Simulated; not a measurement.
# Os: one candidate of a structure search, part 2 of 3

The task: take a trial cell of Os to zero force and stress.

DFT PBE, scalar-relativistic, plane waves, PAW. The steps go on from the part before.

## 3. A loose first relaxation

File input.yaml:

```yaml
crystal:
  lattice:
    - [2.744337, 0.0, 0.0]
    - [0.0, 2.744337, 0.0]
    - [0.0, 0.0, 14.0]
  atoms:
    - { symbol: Os, position: [0.5, 0.5, 0.5] }
  periodic: [true, true, false]
basis:
  ecutwfc: 420
kpoints:
  mp_grid: { grid: [6, 6, 1] }
hamiltonian:
  xc: pbe
scf:
  occupations: { method: gaussian, width: 0.1 }
  lower_state_search: "off"
output:
  forces: true
  stress: true
  eigenvalues: true
relax:
  adjacent_minimum: "off"
  f_tol: 0.04
  max_steps: 70
  cell: { stress_2d_tol: 0.16 }
```

Command:

```bash
$ dft run input.yaml --threads 1 --pin off --max-ram 2560MiB --backend cpu --events-out ev --progress --plain --runs-dir out
```

The program printed:

```text
Warning: crystal.periodic: the lattice vector that does not repeat stood 0.000° off the slab's normal, 14.000 Å along it as the deck builds it. The run solves the slab on a vector along the normal, 23.800 Å long, with every atom where it was (on the deck's vector they left 14.00 Å outside them, and the widest stretch free of ions among them is 0.00 Å). A fractional position that the run reports is one of the run's cell, which starts as this one, and not of the deck's: it goes into a deck with that cell's vectors. The slab on that cell runs as it stands in a deck that lists each atom with its symbol and moment, types crystal.periodic and leaves out crystal.checkpoint, crystal.saddle_side, crystal.structure_sha256, crystal.space_group, crystal.setting, crystal.reduce_to_primitive, crystal.supercell, crystal.defects and each atom's wyckoff. Where those keys changed the vectors of the plane, lay the indices of each lattice_plane and lattice_line anew on these rows. Along the normal they count this vector already. An outside_sphere can name other atoms there (type this run's as sites). In the order of the run's atom list the slab is: crystal.lattice: [[2.744337, 0.0, 0.0], [0.0, 2.744337, 0.0], [0.0, 0.0, 23.8]]; position: [0.49999999999999994, 0.49999999999999994, 0.2941176470588235];
Warning: RAYON_NUM_THREADS=1 ignored (pool sized by the plan → 1); use --threads N
crystal.periodic: the lattice vector that does not repeat stood 0.000° off the slab's normal, 14.000 Å along it as the deck builds it. The run solves the slab on a vector along the normal, 23.800 Å long, with every atom where it was (on the deck's vector they left 14.00 Å outside them, and the widest stretch free of ions among them is 0.00 Å). A fractional position that the run reports is one of the run's cell, which starts as this one, and not of the deck's: it goes into a deck with that cell's vectors. The slab on that cell runs as it stands in a deck that lists each atom with its symbol and moment, types crystal.periodic and leaves out crystal.checkpoint, crystal.saddle_side, crystal.structure_sha256, crystal.space_group, crystal.setting, crystal.reduce_to_primitive, crystal.supercell, crystal.defects and each atom's wyckoff. Where those keys changed the vectors of the plane, lay the indices of each lattice_plane and lattice_line anew on these rows. Along the normal they count this vector already. An outside_sphere can name other atoms there (type this run's as sites). In the order of the run's atom list the slab is: crystal.lattice: [[2.744337, 0.0, 0.0], [0.0, 2.744337, 0.0], [0.0, 0.0, 23.8]]; position: [0.49999999999999994, 0.49999999999999994, 0.2941176470588235];
Engine: dft, x86_64-unknown-linux-gnu
Pseudopotentials: kind: paw
Pseudopotential: Os, paw, valence charge 16, recommended cutoff 420 eV (normal), Os.paw
Functional definition: PBE
  parameter kappa = 0.804
  parameter beta = 0.06672455060314922
  exchange = pbe_x(kappa = kappa, mu = beta*pi^2/3)
  correlation = pbe_c(beta = beta)
Crystal: 1 atoms, lattice volume = 179.247 Å³
Basis set: ecut = 420 eV, 3563 PW (Γ), exchange–correlation on 40×40×320 points (8 copies of the dense FFT grid, shifted against one another)
Bands: 12, of which v1, the nominal top of the filled ones, is band 8 counted from 1 (7 counted from 0)
Symmetry: 16 space group operations
Space group: P4/mmm (ITA 123), of the structure as read, at distance tolerance 5.6e-5 Å
k-points: 10 of 36
Non-local potential: Os, projectors of the file, l = 0: 3, l = 1: 2, l = 2: 2, l = 3: 1
PAW form: soft (Blöchl's): semilocal exchange-correlation on the pseudo side does not see the compensation charge
PAW one-centre angular grid: Os, 590 points (default); XC on 64 Gauss nodes
Initial density: superposition of atomic densities (neutral atoms: chi_scale 0, normalization atom), corrected by the library's trained network
Initial wavefunctions: pseudopotential atomic-orbital guess
Functional: x = pbe(κ = 0.804, μ = 0.2195149727645171), c = pbe(β = 0.06672455060314922)
SCF iter   1: F=—  HF=-11380.547750 eV  |F-HF|=—  |Δ(HF+E_count)|=         —  Δρ=1.00e-2  dr2=1.91e-1  ethr=1.77e-3  ⟨swp⟩=9.1  Hψ=1001  notcnv=0
preconditioner: auto → LDOS  [insulator: Δε(μ)=0.139 eV  Ē_g=5.647 eV  σ=0.100 eV  W_gap=0.50  n_scr=12 (ndim 8)  ℏωp=7.8 eV  f_vac=0.803  D(μ)=5.37/eV (n_scr^D=28)  ε∞_Penn≈2.9  β→1.0]
SCF iter   2: F=—  HF=-11380.638892 eV  |F-HF|=—  |Δ(HF+E_count)|=   9.11e-2  Δρ=2.14e-2  dr2=6.46e-1  ethr=1.20e-3  ⟨swp⟩=4.0  Hψ=375  notcnv=0  defer=1  recentre
SCF iter   3: F=—  HF=-11380.508233 eV  |F-HF|=—  |Δ(HF+E_count)|=   1.31e-1  Δρ=1.89e-3  dr2=6.79e-3  ethr=1.20e-3  ⟨swp⟩=3.9  Hψ=270  notcnv=0  defer=1
SCF iter   4: F=—  HF=-11380.507511 eV  |F-HF|=—  |Δ(HF+E_count)|=   7.21e-4  Δρ=2.06e-3  dr2=3.26e-3  ethr=4.25e-5  ⟨swp⟩=3.3  Hψ=309  notcnv=0  defer=1
SCF iter   5: F=—  HF=-11380.507252 eV  |F-HF|=—  |Δ(HF+E_count)|=   2.60e-4  Δρ=8.10e-4  dr2=5.88e-4  ethr=2.04e-5  ⟨swp⟩=2.1  Hψ=147  notcnv=0  defer=1
SCF iter   6: F=—  HF=-11380.507278 eV  |F-HF|=—  |Δ(HF+E_count)|=   2.63e-5  Δρ=8.21e-5  dr2=1.20e-5  ethr=3.68e-6  ⟨swp⟩=2.3  Hψ=179  notcnv=0  defer=1
SCF iter   7: F=—  HF=-11380.507276 eV  |F-HF|=—  |Δ(HF+E_count)|=   2.08e-6  Δρ=2.66e-5  dr2=4.54e-7  ethr=7.52e-8  ⟨swp⟩=3.3  Hψ=237  notcnv=0  defer=1
SCF iter   8: F=—  HF=-11380.507276 eV  |F-HF|=—  |Δ(HF+E_count)|=   3.77e-7  Δρ=1.11e-5  dr2=1.49e-7  ethr=6.25e-10  ⟨swp⟩=12.2  Hψ=794  notcnv=0
SCF iter   9: F=-11380.507276 eV  HF=-11380.507276 eV  |F-HF|=5.85e-9  |Δ(HF+E_count)|=   9.89e-9  Δρ=5.08e-6  dr2=4.71e-8  ethr=6.25e-10  ⟨swp⟩=6.8  Hψ=474  notcnv=0
SCF 1 converged in 9 iterations: F = -11380.507276 eV  dr2 = 4.71e-8
relax step   1: F+E_penalty+E_count = -11380.50727622 eV  Δ(F+E_penalty+E_count) = +0.000e0 eV  max|allowed force component| = 0.000e0 eV/Å  Δτ_max = 0.0000 Å  P = -15.461 N/m  Ω = 179.247 Å³  fix = [c, alpha, beta]  reactions: c -0.000 N/m  (9 SCF iters, dr2 threshold 1.00e-7 eV, accepted)
Crystal: 1 atoms, lattice volume = 162.196 Å³
Basis set: ecut = 420 eV, 3195 PW (Γ), exchange–correlation on 40×40×320 points (8 copies of the dense FFT grid, shifted against one another)
Initial density: handed on by an earlier stage of this run
Initial wavefunctions: those handed on with the density
iter 1 solved again at ethr=2.29e-5 eV; its pass at ethr=3.10e-3 eV (dr2=3.67e-3 eV) is discarded
SCF iter   1: F=—  HF=-11381.148001 eV  |F-HF|=—  |Δ(HF+E_count)|=         —  Δρ=2.08e-3  dr2=3.44e-3  ethr=2.29e-5  ⟨swp⟩=3.0  Hψ=1227  notcnv=0
preconditioner: auto → LDOS  [metal: Δε(μ)=0.007 eV  Ē_g=6.548 eV  σ=0.100 eV  W_gap=0.04  n_scr=14 (ndim 8)  ℏωp=8.2 eV  f_vac=0.796  D(μ)=7.10/eV (n_scr^D=64)  β→1.0]
SCF iter   2: F=—  HF=-11381.150336 eV  |F-HF|=—  |Δ(HF+E_count)|=   2.33e-3  Δρ=3.75e-3  dr2=1.89e-2  ethr=2.15e-5  ⟨swp⟩=2.8  Hψ=258  notcnv=0  recentre
SCF iter   3: F=—  HF=-11381.147498 eV  |F-HF|=—  |Δ(HF+E_count)|=   2.84e-3  Δρ=8.74e-4  dr2=6.40e-4  ethr=2.15e-5  ⟨swp⟩=3.5  Hψ=277  notcnv=0
SCF iter   4: F=—  HF=-11381.147427 eV  |F-HF|=—  |Δ(HF+E_count)|=   7.04e-5  Δρ=1.53e-4  dr2=2.44e-5  ethr=4.00e-6  ⟨swp⟩=2.8  Hψ=195  notcnv=0
SCF iter   5: F=—  HF=-11381.147459 eV  |F-HF|=—  |Δ(HF+E_count)|=   3.14e-5  Δρ=4.94e-5  dr2=1.49e-6  ethr=1.53e-7  ⟨swp⟩=3.2  Hψ=234  notcnv=0
SCF iter   6: F=-11381.147462 eV  HF=-11381.147462 eV  |F-HF|=3.33e-7  |Δ(HF+E_count)|=   3.11e-6  Δρ=1.13e-5  dr2=8.41e-8  ethr=6.25e-10  ⟨swp⟩=11.3  Hψ=927  notcnv=0
SCF 2 converged in 6 iterations: F = -11381.147462 eV  dr2 = 8.41e-8
relax step   2: F+E_penalty+E_count = -11381.14746213 eV  Δ(F+E_penalty+E_count) = -6.402e-1 eV  max|allowed force component| = 0.000e0 eV/Å  Δτ_max = 0.0000 Å  P = -12.575 N/m  Ω = 162.196 Å³  energy of the carried Pulay correction = +5.480e-4 eV  fix = [c, alpha, beta]  reactions: c -0.000 N/m  (6 SCF iters, dr2 threshold 1.00e-7 eV, accepted)
Crystal: 1 atoms, lattice volume = 145.998 Å³
Basis set: ecut = 420 eV, 2815 PW (Γ), exchange–correlation on 40×40×320 points (8 copies of the dense FFT grid, shifted against one another)
iter 1 solved again at ethr=1.90e-5 eV; its pass at ethr=3.10e-3 eV (dr2=3.04e-3 eV) is discarded
SCF iter   1: F=—  HF=-11381.545342 eV  |F-HF|=—  |Δ(HF+E_count)|=         —  Δρ=1.22e-3  dr2=3.36e-3  ethr=1.90e-5  ⟨swp⟩=3.4  Hψ=1250  notcnv=0
preconditioner: auto → LDOS  [metal: Δε(μ)=0.048 eV  Ē_g=7.577 eV  σ=0.100 eV  W_gap=0.25  n_scr=14 (ndim 8)  ℏωp=8.7 eV  f_vac=0.797  D(μ)=6.35/eV (n_scr^D=56)  β→1.0]
SCF iter   2: F=—  HF=-11381.544660 eV  |F-HF|=—  |Δ(HF+E_count)|=   6.82e-4  Δρ=6.00e-4  dr2=4.34e-4  ethr=1.90e-5  ⟨swp⟩=2.7  Hψ=183  notcnv=0
SCF iter   3: F=—  HF=-11381.545044 eV  |F-HF|=—  |Δ(HF+E_count)|=   3.84e-4  Δρ=7.28e-4  dr2=5.70e-4  ethr=2.71e-6  ⟨swp⟩=3.4  Hψ=273  notcnv=0
SCF iter   4: F=—  HF=-11381.544936 eV  |F-HF|=—  |Δ(HF+E_count)|=   1.08e-4  Δρ=2.37e-4  dr2=5.00e-5  ethr=2.71e-6  ⟨swp⟩=2.9  Hψ=188  notcnv=0
SCF iter   5: F=—  HF=-11381.544958 eV  |F-HF|=—  |Δ(HF+E_count)|=   2.24e-5  Δρ=4.85e-5  dr2=2.34e-6  ethr=3.12e-7  ⟨swp⟩=2.7  Hψ=219  notcnv=0
SCF iter   6: F=—  HF=-11381.544960 eV  |F-HF|=—  |Δ(HF+E_count)|=   1.68e-6  Δρ=1.44e-5  dr2=2.15e-7  ethr=1.46e-8  ⟨swp⟩=3.5  Hψ=234  notcnv=0
SCF iter   7: F=-11381.544961 eV  HF=-11381.544961 eV  |F-HF|=1.50e-7  |Δ(HF+E_count)|=   1.07e-6  Δρ=2.87e-6  dr2=6.80e-9  ethr=6.25e-10  ⟨swp⟩=12.7  Hψ=737  notcnv=0
SCF 3 converged in 7 iterations: F = -11381.544961 eV  dr2 = 6.80e-9
relax step   3: F+E_penalty+E_count = -11381.54496110 eV  Δ(F+E_penalty+E_count) = -3.975e-1 eV  max|allowed force component| = 0.000e0 eV/Å  Δτ_max = 0.0000 Å  P = -4.930 N/m  Ω = 145.998 Å³  energy of the carried Pulay correction = +1.122e-3 eV  fix = [c, alpha, beta]  reactions: c -0.000 N/m  (7 SCF iters, dr2 threshold 1.00e-7 eV, accepted)
Crystal: 1 atoms, lattice volume = 136.805 Å³
Basis set: ecut = 420 eV, 2615 PW (Γ), exchange–correlation on 40×40×320 points (8 copies of the dense FFT grid, shifted against one another)
iter 1 solved again at ethr=3.68e-5 eV; its pass at ethr=3.10e-3 eV (dr2=5.89e-3 eV) is discarded
SCF iter   1: F=—  HF=-11381.571119 eV  |F-HF|=—  |Δ(HF+E_count)|=         —  Δρ=1.53e-3  dr2=6.71e-3  ethr=3.68e-5  ⟨swp⟩=3.6  Hψ=1184  notcnv=0
preconditioner: auto → LDOS  [metal: Δε(μ)=0.029 eV  Ē_g=8.148 eV  σ=0.100 eV  W_gap=0.16  n_scr=14 (ndim 8)  ℏωp=9.0 eV  f_vac=0.798  D(μ)=6.27/eV (n_scr^D=56)  β→1.0]
SCF iter   2: F=—  HF=-11381.570691 eV  |F-HF|=—  |Δ(HF+E_count)|=   4.28e-4  Δρ=2.89e-3  dr2=6.43e-3  ethr=3.68e-5  ⟨swp⟩=3.1  Hψ=232  notcnv=0
SCF iter   3: F=—  HF=-11381.569826 eV  |F-HF|=—  |Δ(HF+E_count)|=   8.65e-4  Δρ=5.86e-4  dr2=3.21e-4  ethr=3.68e-5  ⟨swp⟩=2.2  Hψ=157  notcnv=0
SCF iter   4: F=—  HF=-11381.569962 eV  |F-HF|=—  |Δ(HF+E_count)|=   1.37e-4  Δρ=1.91e-4  dr2=7.40e-5  ethr=2.01e-6  ⟨swp⟩=3.6  Hψ=255  notcnv=0
SCF iter   5: F=—  HF=-11381.569968 eV  |F-HF|=—  |Δ(HF+E_count)|=   5.41e-6  Δρ=5.48e-5  dr2=3.11e-6  ethr=4.62e-7  ⟨swp⟩=2.8  Hψ=225  notcnv=0
SCF iter   6: F=—  HF=-11381.569971 eV  |F-HF|=—  |Δ(HF+E_count)|=   3.32e-6  Δρ=1.23e-5  dr2=1.21e-7  ethr=1.94e-8  ⟨swp⟩=3.3  Hψ=233  notcnv=0
SCF iter   7: F=-11381.569972 eV  HF=-11381.569972 eV  |F-HF|=3.13e-7  |Δ(HF+E_count)|=   6.38e-7  Δρ=4.40e-6  dr2=1.50e-8  ethr=6.25e-10  ⟨swp⟩=12.6  Hψ=784  notcnv=0
SCF 4 converged in 7 iterations: F = -11381.569972 eV  dr2 = 1.50e-8
relax step   4: F+E_penalty+E_count = -11381.56997205 eV  Δ(F+E_penalty+E_count) = -2.501e-2 eV  max|allowed force component| = 0.000e0 eV/Å  Δτ_max = 0.0000 Å  P = +3.542 N/m  Ω = 136.805 Å³  energy of the carried Pulay correction = +1.474e-3 eV  fix = [c, alpha, beta]  reactions: c +0.000 N/m  (7 SCF iters, dr2 threshold 1.00e-7 eV, accepted)
Crystal: 1 atoms, lattice volume = 140.063 Å³
Basis set: ecut = 420 eV, 2679 PW (Γ), exchange–correlation on 40×40×320 points (8 copies of the dense FFT grid, shifted against one another)
iter 1 solved again at ethr=7.41e-6 eV; its pass at ethr=3.10e-3 eV (dr2=1.19e-3 eV) is discarded
SCF iter   1: F=—  HF=-11381.585101 eV  |F-HF|=—  |Δ(HF+E_count)|=         —  Δρ=5.93e-4  dr2=1.05e-3  ethr=7.41e-6  ⟨swp⟩=4.6  Hψ=1076  notcnv=0
preconditioner: auto → LDOS  [metal: Δε(μ)=0.042 eV  Ē_g=7.859 eV  σ=0.100 eV  W_gap=0.23  n_scr=14 (ndim 8)  ℏωp=8.9 eV  f_vac=0.801  D(μ)=5.82/eV (n_scr^D=48)  β→1.0]
SCF iter   2: F=—  HF=-11381.584985 eV  |F-HF|=—  |Δ(HF+E_count)|=   1.17e-4  Δρ=1.20e-3  dr2=1.17e-3  ethr=6.56e-6  ⟨swp⟩=2.7  Hψ=200  notcnv=0
SCF iter   3: F=—  HF=-11381.584873 eV  |F-HF|=—  |Δ(HF+E_count)|=   1.11e-4  Δρ=2.16e-4  dr2=5.12e-5  ethr=6.56e-6  ⟨swp⟩=1.7  Hψ=146  notcnv=0
SCF iter   4: F=—  HF=-11381.584901 eV  |F-HF|=—  |Δ(HF+E_count)|=   2.73e-5  Δρ=5.73e-5  dr2=7.04e-6  ethr=3.20e-7  ⟨swp⟩=3.7  Hψ=245  notcnv=0
SCF iter   5: F=—  HF=-11381.584908 eV  |F-HF|=—  |Δ(HF+E_count)|=   7.41e-6  Δρ=1.77e-5  dr2=2.91e-7  ethr=4.40e-8  ⟨swp⟩=3.2  Hψ=227  notcnv=0
SCF iter   6: F=-11381.584909 eV  HF=-11381.584909 eV  |F-HF|=2.86e-7  |Δ(HF+E_count)|=   6.68e-7  Δρ=5.06e-6  dr2=1.45e-8  ethr=6.25e-10  ⟨swp⟩=13.8  Hψ=806  notcnv=0
SCF 5 converged in 6 iterations: F = -11381.584909 eV  dr2 = 1.45e-8
relax step   5: F+E_penalty+E_count = -11381.58490901 eV  Δ(F+E_penalty+E_count) = -1.494e-2 eV  max|allowed force component| = 0.000e0 eV/Å  Δτ_max = 0.0000 Å  P = +0.079 N/m  Ω = 140.063 Å³  energy of the carried Pulay correction = +1.347e-3 eV  fix = [c, alpha, beta]  reactions: c +0.000 N/m  (6 SCF iters, dr2 threshold 1.00e-7 eV, accepted)
Basis set: ecut = 420 eV, 2679 PW (Γ), exchange–correlation on 36×36×320 points (8 copies of the dense FFT grid, shifted against one another)
Initial wavefunctions: pseudopotential atomic-orbital guess (no wavefunctions were taken with the density)
iter 1 solved again at ethr=1.73e-7 eV; its pass at ethr=3.10e-3 eV (dr2=2.77e-5 eV) is discarded
SCF iter   1: F=—  HF=-11381.582810 eV  |F-HF|=—  |Δ(HF+E_count)|=         —  Δρ=2.49e-4  dr2=1.18e-5  ethr=1.73e-7  ⟨swp⟩=6.0  Hψ=1697  notcnv=0
preconditioner: auto → LDOS  [metal: Δε(μ)=0.034 eV  Ē_g=7.875 eV  σ=0.100 eV  W_gap=0.19  n_scr=14 (ndim 8)  ℏωp=8.9 eV  f_vac=0.800  D(μ)=5.99/eV (n_scr^D=48)  β→1.0]
SCF iter   2: F=—  HF=-11381.582807 eV  |F-HF|=—  |Δ(HF+E_count)|=   3.37e-6  Δρ=6.21e-5  dr2=2.59e-6  ethr=7.37e-8  ⟨swp⟩=2.4  Hψ=206  notcnv=0
SCF iter   3: F=—  HF=-11381.582816 eV  |F-HF|=—  |Δ(HF+E_count)|=   9.26e-6  Δρ=5.94e-5  dr2=2.96e-6  ethr=1.62e-8  ⟨swp⟩=4.0  Hψ=284  notcnv=0
SCF iter   4: F=—  HF=-11381.582808 eV  |F-HF|=—  |Δ(HF+E_count)|=   7.72e-6  Δρ=2.13e-5  dr2=3.57e-7  ethr=1.62e-8  ⟨swp⟩=1.7  Hψ=142  notcnv=0
SCF iter   5: F=—  HF=-11381.582813 eV  |F-HF|=—  |Δ(HF+E_count)|=   4.73e-6  Δρ=4.41e-6  dr2=1.36e-8  ethr=2.23e-9  ⟨swp⟩=2.5  Hψ=210  notcnv=0
SCF iter   6: F=—  HF=-11381.582813 eV  |F-HF|=—  |Δ(HF+E_count)|=   1.80e-8  Δρ=1.26e-6  dr2=1.77e-9  ethr=8.50e-11  ⟨swp⟩=3.6  Hψ=258  notcnv=0
SCF iter   7: F=-11381.582813 eV  HF=-11381.582813 eV  |F-HF|=1.93e-9  |Δ(HF+E_count)|=  5.84e-10  Δρ=2.64e-7  dr2=8.55e-11  ethr=1.00e-12  ⟨swp⟩=11.3  Hψ=878  notcnv=0
SCF 6 converged in 7 iterations: F = -11381.582813 eV  dr2 = 8.55e-11
relax step   6: F+E_penalty+E_count = -11381.58281288 eV  Δ(F+E_penalty+E_count) = +2.096e-3 eV  max|allowed force component| = 0.000e0 eV/Å  Δτ_max = 0.0000 Å  P = +0.080 N/m  Ω = 140.063 Å³  fix = [c, alpha, beta]  reactions: c +0.000 N/m  stress off target by 8.00e-2 N/m on what of the cell is left free  SCF on the basis re-selected at this cell (its energy is not comparable with the rows above)  (7 SCF iters)
basis re-selected at this cell: Δ(F+E_penalty+E_count) = +2.096e-3 eV, ΔP = +0.001 N/m vs the last step (what re-selecting the basis moved, of the pressure what is left beyond the Pulay correction that the steps carried, after the strain that the cell walked since its last selection, with what the two solves' SCF thresholds leave and, on support functions, any second-order correction that the steps lacked; it is no measure of the basis error at this ecutwfc). The dense FFT grid was sized anew with the basis: this SCF ran on 18×18×160 points, the steps before it on 20×20×160, so part of this shift can come from that change (see relax.cell in the input reference). This SCF's stress stands 8.00e-2 N/m from its target on what of the cell is left free (relax.cell.stress_2d_tol is 1.60e-1 N/m) and its largest allowed force component is 0.00e0 eV/Å (relax.f_tol is 4.00e-2 eV/Å): within both
SCF converged after 7 iterations
Free energy (F): -11381.582813 eV
Harris-Foulkes:  -11381.582813 eV  (|F-HF|=1.93e-9)
Internal energy: -11381.552864 eV  (E = F + TS)
E sigma→0 (E₀):  -11381.567839 eV
Entropy (-TS):   -0.029949 eV (-29.949 meV/atom)
Fermi energy:    -5.821667 eV
--- Per-component energies (eV) ---
  E_band       = -565.560769
  E_kinetic    = 560.803107
  E_local      = -22186.817497  (includes V_loc(G=0)·N_el)
  E_nonlocal   = -0.387649
  E_hartree    = 10775.584862
  E_xc         = -264.056469
  E_vxc        = -280.358562  (∫ρ·V_xc dr)
  E_paw        = -9012.141205  (= ΣΔE_a)
  E_vpaw       = -209.970316  (= ΣTr[D̂ρ^β])
  E_aug_tail   = -0.000078  (compensation charges beyond the density's cutoff)
  E_ewald      = 8745.462065
  E_smearing   = -0.029949  (= −TS)
  E_closure    = -0.000000  (closes the sum)
  Σ components = -11381.582813   (vs F -11381.582813, Δ=0.00e0)
--- Forces (eV/Å), atoms counted from 1 ---
  atom   1  Os    -0.00000000     0.00000000     0.00000000
  max |Σ_I F_I| component: 3.16e-30 eV/Å
--- 2D stress c σ (N/m, compression-positive) ---
        0.079958      -0.000000      -0.000000
       -0.000000       0.079958       0.000000
       -0.000000       0.000000       0.000000
  P = ½ c Tr σ = 0.0800 N/m
--- Band table (eV; the first three rows and the last of 10) ---
  k-point 0: bands = ["-92.2275", "-51.2764", "-51.0895", "-51.0895", "-14.0754", "-12.5284", "-8.4767", "-5.0909", "-4.3535", "-4.3535", "-2.6442", "-0.3350"]
  k-point 1: bands = ["-92.1938", "-51.5106", "-51.2316", "-51.0540", "-13.1716", "-11.2477", "-8.0458", "-7.2550", "-4.1988", "-3.8749", "-2.8209", "0.3379"]
  k-point 2: bands = ["-92.1260", "-52.3021", "-51.1410", "-50.9821", "-12.1460", "-9.4984", "-7.3047", "-6.7619", "-5.8044", "-3.8749", "-0.6836", "2.3172"]
  k-point 9: bands = ["-91.9596", "-52.4680", "-52.4680", "-50.9257", "-13.1382", "-8.8601", "-8.8601", "-4.9108", "0.2936", "2.8249", "2.8249", "5.6460"]
--- Relaxed structure (5 steps of the walk, 5 accepted, 1 SCFs on fresh bases) ---
  F+E_penalty+E_count = -11381.58281288 eV   max|allowed force component| = 0.000e0 eV/Å   (the final SCF, on the basis selected at the relaxed cell)
  cell:  # Å, volume = 140.0628 Å³
    - [2.4258999069872007, 2.2380546845243737e-33, -4.9750180245396705e-225]
    - [2.2380546845243737e-33, 2.4258999069872007, -1.1373784546440134e-111]
    - [-4.314536770959404e-224, -9.863805801010416e-111, 23.8]
  atoms:
    - { symbol: Os, position: [0.5, 0.5, 0.29411764705882354] }
```

It took 25 s on 1 thread of Intel Xeon at 2.50GHz (Skylake/Cascade Lake), shared host; peak memory 0.38 GiB.

Step by step:

```
step  energy from step 1 (eV/cell)  largest force component (eV/Å)  area (Å²)
   1                        0.0000                          0.0000      7.531
   2                       -0.6402                          0.0000      6.815
   3                       -1.0377                          0.0000      6.134
   4                       -1.0627                          0.0000      5.748
   5                       -1.0776                          0.0000      5.885
   6                       -1.0755                          0.0000      5.885
```

Step 1 is the start. The plane-wave basis is chosen anew at step 6, where the geometry repeats and the energy can jump. The program itself set the box along c to 23.8 Å, to cut off the images.

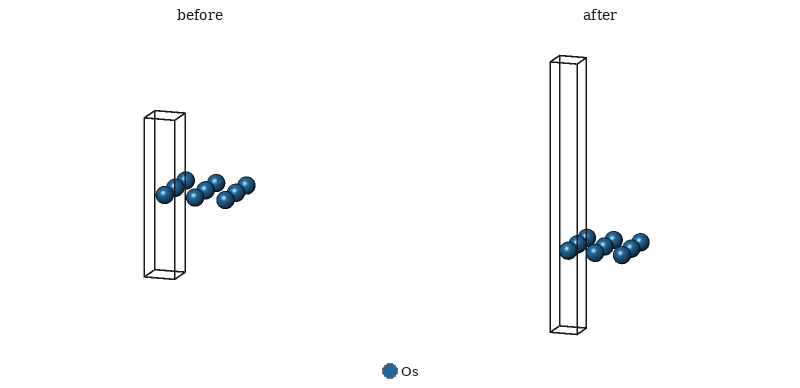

The sheet before (left) and after (right) the relaxation, at one scale.

```
                                                 before            after
                                 a (Å)            2.744            2.426
                                 b (Å)            2.744            2.426
                                 γ (°)             90.0             90.0
                        area (Å²/atom)             7.53             5.88
thickness between outermost nuclei (Å)             0.00             0.00
                 shortest distance (Å)            2.744            2.426
                           layer group  p4/mmm (No. 61)  p4/mmm (No. 61)
```

(Continued in part 3 of 3.)
